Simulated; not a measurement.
# HfSnO4: the cell at several levels of theory

Cell and atoms of HfSnO4 in the rutile host structure are relaxed in turn with PBE, r2SCAN and PBEsol. This is a trial cell built on a prototype, not taken from a measured structure, and it needn't be the compound's ground state.

Code: an electronic-structure code. PAW datasets, plane waves, zero pressure. Values at 0 K without nuclear motion; spin polarisation is off, and the phase may be a hypothetical one.

### Step 1. The cell

This is the cell as the run starts from it, not yet at rest; its lengths are not the crystal's.

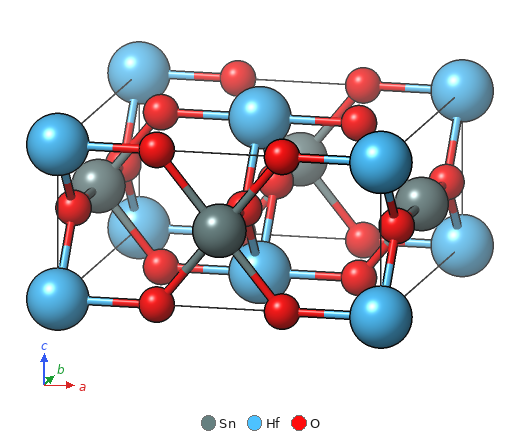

The structure, slightly off an axis: tin teal, hafnium blue, oxygen red. The conventional cell is drawn.

Coordinates:

```
Sn Hf O
1.0
     3.53463   -3.53463    0.00000
     3.53463    3.53463    0.00000
     0.00000    0.00000    3.36496
Sn Hf O
1 1 4
Direct
  0.50000 0.50000 0.50000
  0.00000 0.00000 0.00000
  0.19403 0.19403 0.50000
  0.80597 0.80597 0.50000
  0.69403 0.30597 0.00000
  0.30597 0.69403 0.00000
```

### Step 2. PBE: cell and atoms

File input.yaml:

```yaml
crystal:
  lattice:
    - [3.53463397, -3.53463397, 0.0]
    - [3.53463397, 3.53463397, 0.0]
    - [0.0, 0.0, 3.36495885]
  atoms:
    - { symbol: Sn, position: [0.5, 0.5, 0.5] }
    - { symbol: Hf, position: [0.0, 0.0, 0.0] }
    - { symbol: O, position: [0.1940277, 0.1940277, 0.5] }
    - { symbol: O, position: [0.8059723, 0.8059723, 0.5] }
    - { symbol: O, position: [0.6940277, 0.3059723, 0.0] }
    - { symbol: O, position: [0.3059723, 0.6940277, 0.0] }
kpoints:
  mp_grid: { grid: [6, 6, 8] }
hamiltonian:
  xc: pbe
scf:
  occupations: { method: fermi_dirac, width: 0.02 }
relax:
  f_tol: 0.005
  cell: {}
output:
  write_density: true
  write_potential: true
  elf: true
  volumetric_format: npy
```

Started as:

```
dft run input.yaml --threads 2 --pin off --max-ram 18432MiB --backend cpu --events-out ev --progress --plain --runs-dir out
```

Output:

```text
Engine: dft, x86_64-unknown-linux-gnu
Pseudopotentials: kind: paw
Pseudopotential: Sn, paw, valence charge 14, recommended cutoff 420 eV (normal), Sn.paw
Pseudopotential: Hf, paw, valence charge 26, recommended cutoff 420 eV (normal), Hf.paw
Pseudopotential: O, paw, valence charge 6, recommended cutoff 420 eV (normal), O.paw
Functional definition: PBE
  parameter kappa = 0.804
  parameter beta = 0.06672455060314922
  exchange = pbe_x(kappa = kappa, mu = beta*pi^2/3)
  correlation = pbe_c(beta = beta)
Crystal: 6 atoms, lattice volume = 84.081 Å³
Basis set: ecut = 420 eV, 1623 PW (Γ), exchange–correlation on 72×72×48 points (8 copies of the dense FFT grid, shifted against one another)
Bands: 39, of which v1, the nominal top of the filled ones, is band 32 counted from 1 (31 counted from 0)
Symmetry: 8 space group operations
Space group: Cmmm (ITA 65), of the structure as read, at distance tolerance 4.4e-5 Å
k-points: 65 of 288
Non-local potential: Sn, projectors of the file, l = 0: 2, l = 1: 2, l = 2: 2, l = 3: 2
Non-local potential: Hf, projectors of the file, l = 0: 3, l = 1: 2, l = 2: 2, l = 3: 3
Non-local potential: O, projectors of the file, l = 0: 2, l = 1: 2, l = 2: 1
PAW form: soft (Blöchl's): semilocal exchange-correlation on the pseudo side does not see the compensation charge
PAW one-centre angular grid: Sn, 590 points (default); XC on 64 Gauss nodes
PAW one-centre angular grid: Hf, 590 points (default); XC on 64 Gauss nodes
PAW one-centre angular grid: O, 110 points (default); XC on 64 Gauss nodes
Initial density: superposition of atomic densities (neutral atoms: chi_scale 0, normalization atom), corrected by the library's trained network
Initial wavefunctions: pseudopotential atomic-orbital guess
Functional: x = pbe(κ = 0.804, μ = 0.2195149727645171), c = pbe(β = 0.06672455060314922)
SCF iter   1: F=—  HF=-24020.141586 eV  |F-HF|=—  |Δ(HF+E_count)|=         —  Δρ=3.15e-3  dr2=6.68e-3  ethr=1.77e-3  ⟨swp⟩=6.2  Hψ=9755  notcnv=0
preconditioner: auto → Resta (q_TF=auto, 2.607 Å⁻¹)  ε∞=4.2  [insulator: Δε(μ)=1.390 eV  Ē_g=17.762 eV  σ=0.020 eV  W_gap=1.00  n_scr=30 (ndim 8)  ℏωp=31.9 eV  f_vac=0.084  D(μ)=0.00/eV (n_scr^D=0)  ε∞_Penn≈4.2]
SCF iter   2: F=—  HF=-24020.141968 eV  |F-HF|=—  |Δ(HF+E_count)|=   3.82e-4  Δρ=1.72e-3  dr2=1.38e-3  ethr=1.04e-5  ⟨swp⟩=2.0  Hψ=4843  notcnv=0  defer=159
SCF iter   3: F=—  HF=-24020.141962 eV  |F-HF|=—  |Δ(HF+E_count)|=   5.75e-6  Δρ=7.80e-4  dr2=4.20e-4  ethr=2.16e-6  ⟨swp⟩=2.0  Hψ=3571  notcnv=0  defer=159
SCF iter   4: F=—  HF=-24020.141960 eV  |F-HF|=—  |Δ(HF+E_count)|=   1.95e-6  Δρ=1.26e-4  dr2=1.14e-5  ethr=6.57e-7  ⟨swp⟩=2.0  Hψ=3202  notcnv=0  defer=159
SCF iter   5: F=—  HF=-24020.141790 eV  |F-HF|=—  |Δ(HF+E_count)|=   1.70e-4  Δρ=6.68e-5  dr2=3.27e-6  ethr=1.78e-8  ⟨swp⟩=2.0  Hψ=4437  notcnv=0  defer=159
SCF iter   6: F=—  HF=-24020.141790 eV  |F-HF|=—  |Δ(HF+E_count)|=   2.73e-7  Δρ=2.24e-5  dr2=4.12e-7  ethr=5.11e-9  ⟨swp⟩=2.0  Hψ=4345  notcnv=0  defer=159
SCF iter   7: F=-24020.141790 eV  HF=-24020.141790 eV  |F-HF|=3.83e-8  |Δ(HF+E_count)|=   1.34e-7  Δρ=6.57e-6  dr2=3.79e-8  ethr=1.56e-10  ⟨swp⟩=9.0  Hψ=16672  notcnv=0
SCF 1 converged in 7 iterations: F = -24020.141790 eV  dr2 = 3.79e-8
relax step   1: F+E_penalty+E_count = -24020.14178974 eV  Δ(F+E_penalty+E_count) = +0.000e0 eV  max|allowed force component| = 5.035e-1 eV/Å  Δτ_max = 0.0000 Å  P = -15.502 GPa  Ω = 84.081 Å³  (7 SCF iters, dr2 threshold 1.00e-7 eV, accepted)
[... from here on, the SCF cycles and remarks between the steps are left out ...]
relax step   2: F+E_penalty+E_count = -24020.56555983 eV  Δ(F+E_penalty+E_count) = -4.238e-1 eV  max|allowed force component| = 5.009e-1 eV/Å  Δτ_max = 0.0226 Å  P = +3.294 GPa  Ω = 75.600 Å³  energy of the carried Pulay correction = +3.928e-2 eV  (9 SCF iters, dr2 threshold 6.00e-7 eV, accepted)
relax step   3: F+E_penalty+E_count = -24020.58425917 eV  Δ(F+E_penalty+E_count) = -1.870e-2 eV  max|allowed force component| = 9.653e-2 eV/Å  Δτ_max = 0.0254 Å  P = -0.264 GPa  Ω = 76.721 Å³  energy of the carried Pulay correction = +3.385e-2 eV  (7 SCF iters, dr2 threshold 6.00e-7 eV, accepted)
relax step   4: F+E_penalty+E_count = -24020.58587578 eV  Δ(F+E_penalty+E_count) = -1.617e-3 eV  max|allowed force component| = 4.727e-2 eV/Å  Δτ_max = 0.0064 Å  P = -0.153 GPa  Ω = 76.728 Å³  energy of the carried Pulay correction = +3.381e-2 eV  (5 SCF iters, dr2 threshold 6.00e-7 eV, accepted)
relax step   5: F+E_penalty+E_count = -24020.58626805 eV  Δ(F+E_penalty+E_count) = -3.923e-4 eV  max|allowed force component| = 1.421e-3 eV/Å  Δτ_max = 0.0021 Å  P = +0.002 GPa  Ω = 76.681 Å³  energy of the carried Pulay correction = +3.404e-2 eV  (5 SCF iters, dr2 threshold 1.40e-7 eV, accepted)
relax step   6: F+E_penalty+E_count = -24020.56515575 eV  Δ(F+E_penalty+E_count) = +2.111e-2 eV  max|allowed force component| = 1.447e-3 eV/Å  Δτ_max = 0.0000 Å  P = -0.506 GPa  Ω = 76.681 Å³  stress off target by 5.57e-1 GPa  SCF on the basis re-selected at this cell (its energy is not comparable with the rows above)  (8 SCF iters)
relax step   7: F+E_penalty+E_count = -24020.56654640 eV  Δ(F+E_penalty+E_count) = -1.391e-3 eV  max|allowed force component| = 1.688e-2 eV/Å  Δτ_max = 0.0013 Å  P = +0.075 GPa  Ω = 76.444 Å³  energy of the carried Pulay correction = +1.108e-3 eV  (5 SCF iters, dr2 threshold 6.00e-7 eV, accepted)
relax step   8: F+E_penalty+E_count = -24020.56640762 eV  Δ(F+E_penalty+E_count) = +1.388e-4 eV  max|allowed force component| = 4.456e-4 eV/Å  Δτ_max = 0.0007 Å  P = -0.001 GPa  Ω = 76.481 Å³  energy of the carried Pulay correction = +9.379e-4 eV  (4 SCF iters, dr2 threshold 6.92e-8 eV, accepted)
relax step   9: F+E_penalty+E_count = -24020.56540463 eV  Δ(F+E_penalty+E_count) = +1.003e-3 eV  max|allowed force component| = 3.767e-4 eV/Å  Δτ_max = 0.0000 Å  P = -0.013 GPa  Ω = 76.481 Å³  stress off target by 1.62e-2 GPa  SCF on the basis re-selected at this cell (its energy is not comparable with the rows above)  (6 SCF iters)
basis re-selected at this cell: Δ(F+E_penalty+E_count) = +1.003e-3 eV, ΔP = -0.013 GPa vs the last step (what re-selecting the basis moved, of the pressure what is left beyond the Pulay correction that the steps carried, after the strain that the cell walked since its last selection, with what the two solves' SCF thresholds leave and, on support functions, any second-order correction that the steps lacked; it is no measure of the basis error at this ecutwfc). This SCF's stress stands 1.62e-2 GPa from its target on what of the cell is left free (relax.cell.stress_tol is 5.00e-2 GPa) and its largest allowed force component is 3.77e-4 eV/Å (relax.f_tol is 5.00e-3 eV/Å): within both
SCF converged after 6 iterations
Free energy (F): -24020.565405 eV
Harris-Foulkes:  -24020.565405 eV  (|F-HF|=3.64e-12)
Internal energy: -24020.565405 eV  (E = F + TS)
E sigma→0 (E₀):  -24020.565405 eV
Fermi energy:    11.442572 eV
--- Per-component energies (eV) ---
  E_band       = -177.541067
  E_kinetic    = 1308.677659
  E_local      = -8482.629036  (includes V_loc(G=0)·N_el)
  E_nonlocal   = -1080.017482
  E_hartree    = 3951.096285
  E_xc         = -973.593282
  E_vxc        = -734.409539  (∫ρ·V_xc dr)
  E_paw        = -11707.607093  (= ΣΔE_a)
  E_vpaw       = 908.634803  (= ΣTr[D̂ρ^β])
  E_aug_tail   = 0.009896  (compensation charges beyond the density's cutoff)
  E_ewald      = -7036.502351
  E_smearing   = -0.000000  (= −TS)
  E_closure    = -0.000000  (closes the sum)
  Σ components = -24020.565405   (vs F -24020.565405, Δ=0.00e0)
--- Forces (eV/Å), atoms counted from 1 ---
  atom   1  Sn     0.00000000     0.00000000     0.00000000
  atom   2  Hf     0.00000000     0.00000000     0.00000000
  atom   3  O     -0.00000700     0.00000000     0.00000000
  atom   4  O      0.00000700    -0.00000000    -0.00000000
  atom   5  O      0.00000000     0.00037668    -0.00000000
  atom   6  O      0.00000000    -0.00037668     0.00000000
  max |Σ_I F_I| component: 3.79e-19 eV/Å
--- Stress (GPa, compression-positive) ---
       -0.010074       0.000000       0.000000
        0.000000      -0.016202      -0.000000
        0.000000      -0.000000      -0.014116
  P = ⅓ Tr σ = -0.0135 GPa (-0.135 kbar)
--- Band table (eV; the first three rows and the last of 65) ---
  k-point 0: bands = ["-50.1529", "-18.9957", "-18.8967", "-18.7137", "-10.2959", "-9.7720", "-9.7427", "-9.6452", "-9.5678", "-7.7686", "-6.1088", "-5.9065", "-5.7237", "-0.0118", "-0.0081", "-0.0034", "0.0264", "0.0301", "0.0392", "0.0566", "3.5522", "6.7732", "6.7737", "6.9394", "6.9532", "7.4218", "8.1305", "8.9372", "9.4224", "9.7409", "9.7608", "10.3615", "12.5230", "14.7623", "16.3665", "16.7060", "16.8646", "19.5465", "20.0174"]
[... 3 lines left out ...]
--- Relaxed structure (7 steps of the walk, 7 accepted, 2 SCFs on fresh bases) ---
  F+E_penalty+E_count = -24020.56540463 eV   max|allowed force component| = 3.767e-4 eV/Å   (the final SCF, on the basis selected at the relaxed cell)
  cell:  # Å, volume = 76.4807 Å³
    - [3.4291203969699655, -3.4549732530056545, 0.0]
    - [3.4291203969699655, 3.4549732530056545, 0.0]
    - [0.0, 0.0, 3.227708672951266]
  atoms:
    - { symbol: Sn, position: [0.5000000000000001, 0.5000000000000001, 0.5000000000000001] }
    - { symbol: Hf, position: [1.022455867366187e-19, -6.134735204197164e-20, 0.0] }
    - { symbol: O, position: [0.19436256775756242, 0.19436256775756242, 0.5000000000000001] }
    - { symbol: O, position: [0.8056374322424377, 0.8056374322424377, 0.5000000000000001] }
    - { symbol: O, position: [0.6943717291063053, 0.30562827089369493, 0.0] }
    - { symbol: O, position: [0.30562827089369493, 0.6943717291063053, 0.0] }
```

Wall time 35 s (2 threads of AMD EPYC 7R13 (Zen 3), shared host); peak memory 0.65 GiB.

The path of the relaxation:

| step | energy change (meV/atom) | largest force (eV/Å) | pressure (GPa) | volume (Å³/atom) |
| --- | --- | --- | --- | --- |
| 1 | 0.0 | 0.5035 | -15.50 | 14.014 |
| 2 | -70.6 | 0.5009 | 3.29 | 12.600 |
| 3 | -73.7 | 0.0965 | -0.26 | 12.787 |
| 4 | -74.0 | 0.0473 | -0.15 | 12.788 |
| 5 | -74.1 | 0.0014 | 0.00 | 12.780 |
| 6 | -70.6 | 0.0014 | -0.51 | 12.780 |
| 7 | -70.8 | 0.0169 | 0.07 | 12.741 |
| 8 | -70.8 | 0.0004 | 0.00 | 12.747 |
| 9 | -70.6 | 0.0004 | -0.01 | 12.747 |

Steps 6, 9 solve the same cell on a plane-wave basis chosen anew, so the energy can jump there without a move.

The table lists every geometry solved, with passes on a fresh basis, whose energies don't compare exactly with the rows above.

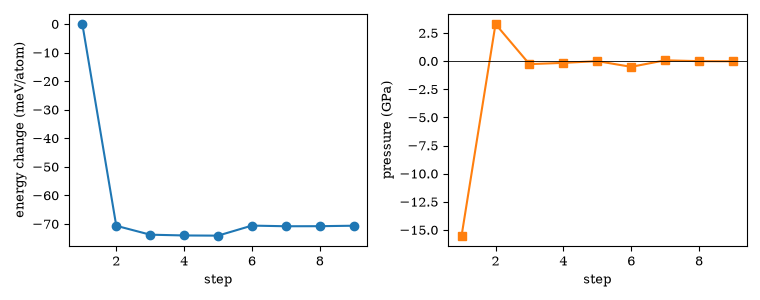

How energy and pressure fell into place.

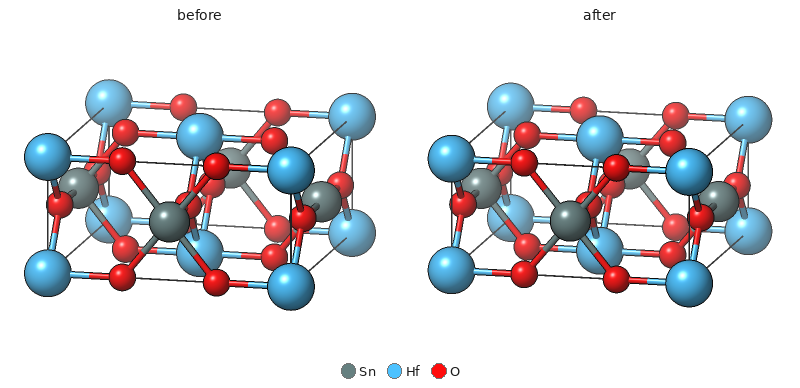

Before and after, at one scale.

```
                       before   after   change
                a (Å)   7.069   6.858  -2.99 %
                b (Å)   7.069   6.910  -2.25 %
                c (Å)   3.365   3.228  -4.08 %
     volume (Å³/atom)  14.014  12.747  -9.04 %
shortest distance (Å)   2.163   2.093  -3.23 %
          space group    Cmmm    Cmmm     same
```

Axes a, b and c in the maps are those of this run's conventional cell (a, b, c = 6.858, 6.910, 3.228 Å).

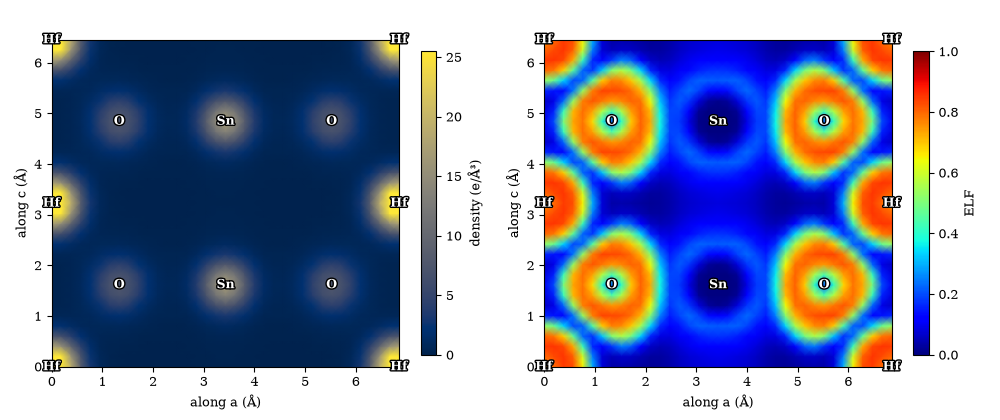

Density (left) and ELF (right) in a lattice plane of the grid's cell (edges 6.86 and 3.23 Å, at 0.000 of the third edge), which holds Sn and Hf and O. Only atoms in the plane are labelled; the density scale stops at 25.48 e/Å³. Both are smooth fields of the valence electrons: close to the nuclei they are not physical.

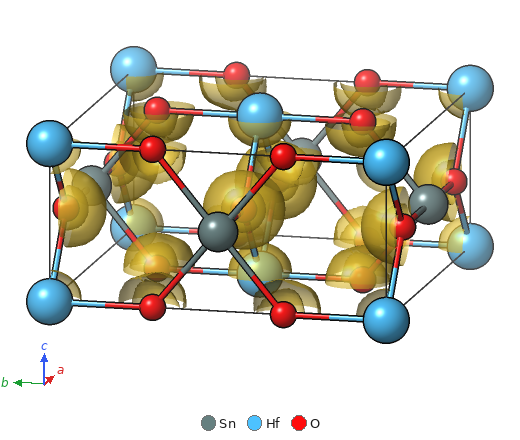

Surface of ELF = 0.78, drawn in one cell.

The highest ELF values outside the cores: 0.85 beside O, off the lines to its neighbours, 0.6 Å from O; 0.84 in the shell around O, 0.6 Å from O.

(Part 1 of 3 ends here.)
